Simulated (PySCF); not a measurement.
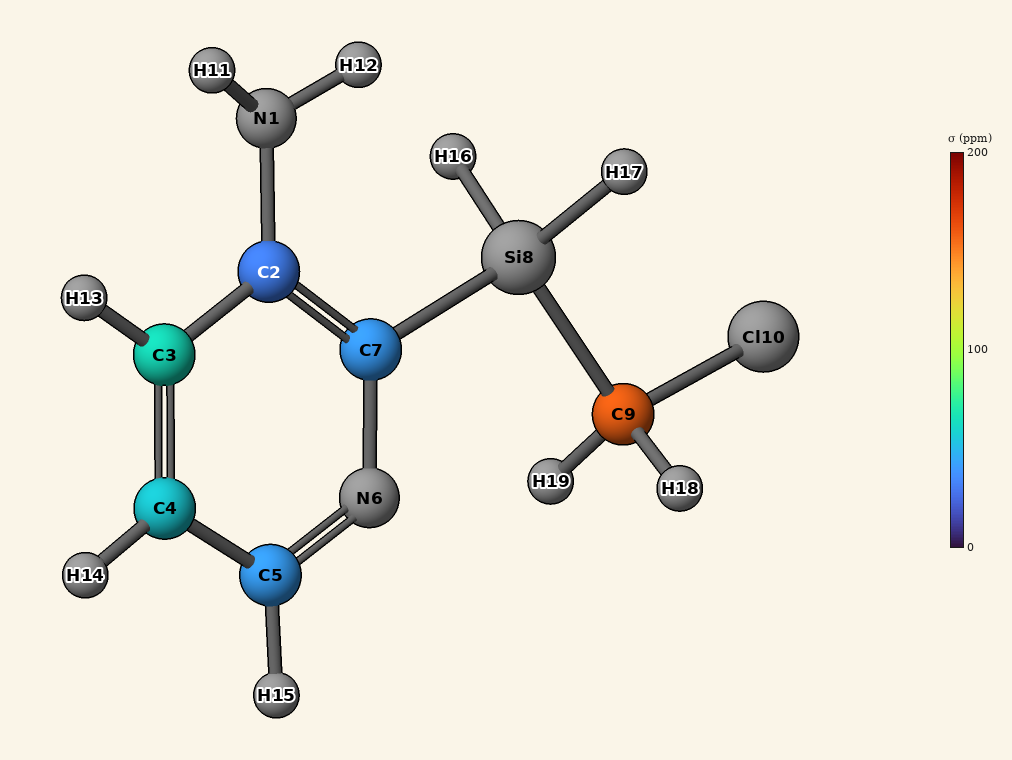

Atoms are coloured by their isotropic NMR shieldings (C only, the others grey). The geometry was computed by an optimisation with GFN2-xTB. No frequency run is at hand to confirm it as a minimum. Properties computed with GIAO PBE0/pcSseg-1 NMR shielding, non-relativistic, gas phase (PySCF 2.14.0).

Which C atom is the most shielded (lowest chemical shift)?

C9 (157.6 ppm).

Which C atom is the least shielded (highest chemical shift)?

C2 (33.3 ppm).

How wide is the range of C shifts?

124.3 ppm.

List the isotropic NMR shieldings of the C atoms.

```csv
atom,σ (ppm)
C2,33.3
C3,64.6
C4,56.6
C5,42.6
C7,41.4
C9,157.6
```

The geometry is semi-empirical. Around Si such bond lengths and angles can be off by a tenth of an ångström or more and by several degrees, and values that hang on the shape move with them.

The PBE0/pcSseg-1 NMR shielding run behind this (19 atoms in its input) took 94 s of wall time on one thread of Arm Neoverse N1, with a peak memory of 0.96 GiB. The host was shared with other jobs.
